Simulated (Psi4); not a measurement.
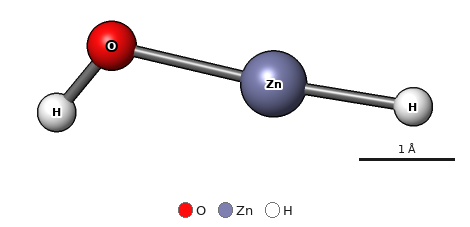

Figure 1. The structure (ball-and-stick view, seen at a tilt). Sticks mark near contacts. Bond lengths as drawn: H–O 0.96 Å, H–Zn 1.51 Å and O–Zn 1.77 Å.

# Run report: ZnH₂O, energy and gradient calculation

The run: energy and gradient calculation of ZnH₂O. Method and program: HF/STO-3G, RHF (Psi4 1.11).

The run did not end well. The geometry comes from this level: PBE0-D4/def2-TZVP.

Input file (job.py):
```python
import psi4

psi4.set_memory(1600000000)
psi4.set_num_threads(1)
psi4.set_output_file('psi4.out', False)

molecule = psi4.geometry("""
0 1
O      0.72414305    -1.84493962     1.03179046
Zn     0.13757206     1.12117451    -0.41781845
H     -0.57674441    -3.09990673     0.94221745
H     -0.18009090     3.70991033    -1.59473988
units bohr
symmetry c1
no_reorient
no_com
""")

psi4.set_options({
    'puream': True,
    'e_convergence': 1e-09,
    'd_convergence': 1e-08,
    'scf_type': 'pk',
})

e_tot, wfn = psi4.gradient("scf/STO-3G", molecule=molecule, return_wfn=True)
psi4.oeprop(wfn, "DIPOLE", "QUADRUPOLE", "MULLIKEN_CHARGES", title="SCF")
print('gradient / Eh bohr^-1')
print(e_tot.np.round(6))
print(f'energy = {wfn.energy():.10f} Eh')
```

Run on 1 thread of Intel Xeon (Sapphire Rapids), 16 GiB of memory available, shared host.

Run as:
```bash
python job.py
```

Log:
```
Psi4 1.11 release

gradient() will perform analytic gradient computation.

   => Loading Basis Set <=

    Name: STO-3G
    Role: ORBITAL
    Keyword: BASIS

         ---------------------------------------------------------
                                   SCF
                              RHF Reference
                        1 Threads,   1525 MiB Core
         ---------------------------------------------------------

  ==> Geometry <==

    Molecular point group: c1
    Full point group: C1

    Geometry (in Bohr), charge = 0, multiplicity = 1:

       Center              X                  Y                   Z               Mass
    ------------   -----------------  -----------------  -----------------  -----------------
         O            0.724143050000    -1.844939620000     1.031790460000    15.994914619570
         ZN           0.137572060000     1.121174510000    -0.417818450000    63.929142010000
         H           -0.576744410000    -3.099906730000     0.942217450000     1.007825032230
         H           -0.180090900000     3.709910330000    -1.594739880000     1.007825032230

  Running in c1 symmetry.

  Rotational constants: A =      5.91995  B =      0.31715  C =      0.30106 [cm^-1]
  Rotational constants: A = 177475.77631  B =   9507.83608  C =   9025.58863 [MHz]
  Nuclear repulsion =   94.584574490738035

  Charge       = 0
  Multiplicity = 1
  Electrons    = 40
  Nalpha       = 20
  Nbeta        = 20

  ==> Algorithm <==

  SCF Algorithm Type is PK.
  DIIS enabled.
  MOM disabled.
  Fractional occupation disabled.
  Guess Type is SAD.
  Energy threshold   = 1.00e-09
  Density threshold  = 1.00e-08
  Integral threshold = 1.00e-12

  ==> Primary Basis <==

  Basis Set: STO-3G
    Blend: STO-3G
    Number of shells: 13
    Number of basis functions: 25
    Number of Cartesian functions: 26
    Spherical Harmonics?: true
    Max angular momentum: 2

  ==> Integral Setup <==

  Using in-core PK algorithm.
   Calculation information:
      Number of atoms:                   4
      Number of AO shells:              13
      Number of primitives:             39
      Number of atomic orbitals:        26
      Number of basis functions:        25

      Integral cutoff                 1.00e-12
      Number of threads:                 1

  Performing in-core PK
  Using 105950 doubles for integral storage.
  We computed 3915 shell quartets total.
  Whereas there are 4186 unique shell quartets.

  ==> DiskJK: Disk-Based J/K Matrices <==

    J tasked:                  Yes
    K tasked:                  Yes
    wK tasked:                  No
    Memory [MiB]:             1144
    Schwarz Cutoff:          1E-12

  Minimum eigenvalue in the overlap matrix is 2.8138939356E-01.
  Reciprocal condition number of the overlap matrix is 1.4619170896E-01.
    Using symmetric orthogonalization.

  ==> Pre-Iterations <==

  SCF Guess: Superposition of Atomic Densities via on-the-fly atomic UHF (no occupation information).

   -------------------------
    Irrep   Nso     Nmo
   -------------------------
     A         25      25
   -------------------------
    Total      25      25
   -------------------------

  ==> Iterations <==

                        Total Energy        Delta E     RMS |[F,P]|

   @RHF iter SAD: -1829.15676810787340   -1.82916e+03   0.00000e+00
   @RHF iter   1: -1831.06748862236668   -1.91072e+00   3.69856e-02 ADIIS/DIIS
   @RHF iter   2: -1815.25628508928207    1.58112e+01   1.03909e-01 ADIIS
   @RHF iter   3: -1831.82184567633522   -1.65656e+01   2.99529e-02 ADIIS/DIIS
   @RHF iter   4: -1832.10800462525685   -2.86159e-01   5.78473e-03 ADIIS/DIIS
   @RHF iter   5: -1832.11922672860692   -1.12221e-02   6.65856e-03 ADIIS/DIIS
   @RHF iter   6: -1832.13092820330371   -1.17015e-02   6.58184e-03 ADIIS/DIIS
   @RHF iter   7: -1832.12819975661023    2.72845e-03   6.54312e-03 ADIIS/DIIS
   @RHF iter   8: -1832.08344237158235    4.47574e-02   2.14399e-03 ADIIS/DIIS
   @RHF iter   9: -1832.08521984423965   -1.77747e-03   5.61258e-03 ADIIS/DIIS
[... 81 lines of further cycles ...]
   @RHF iter  91: -1832.09527672280751    5.26552e-09   4.35956e-06 DIIS
   @RHF iter  92: -1832.09527673060461   -7.79710e-09   5.35964e-06 DIIS
   @RHF iter  93: -1832.09527671180854    1.87961e-08   6.76052e-06 DIIS
   @RHF iter  94: -1832.09527674535343   -3.35449e-08   5.94108e-06 DIIS
   @RHF iter  95: -1832.09527681605505   -7.07016e-08   5.79954e-06 DIIS
   @RHF iter  96: -1832.09527680885526    7.19979e-09   6.95170e-06 DIIS
   @RHF iter  97: -1832.09527660517597    2.03679e-07   4.98563e-07 DIIS
   @RHF iter  98: -1832.09527699437695   -3.89201e-07   2.05229e-05 DIIS
   @RHF iter  99: -1832.09527699108548    3.29146e-09   5.28783e-06 DIIS
   @RHF iter 100: -1832.09527697312456    1.79609e-08   7.70647e-06 DIIS

PsiException: Could not converge SCF iterations in 100 iterations.

  Failed to converge.
```

Standard output:
```
Traceback (most recent call last):
  [frames left out]
psi4.driver.p4util.exceptions.SCFConvergenceError: Could not converge SCF iterations in 100 iterations.
```

Outcome:

```json
{"quantity": "outcome", "value": "not converged"}
{"quantity": "wall time", "value": "2.2 s"}
{"quantity": "peak memory", "value": "0.2 GiB"}
```

The run did not converge: “psi4.driver.p4util.exceptions.SCFConvergenceError: Could not converge SCF iterations in 100 iterations.” Its last values are not results.
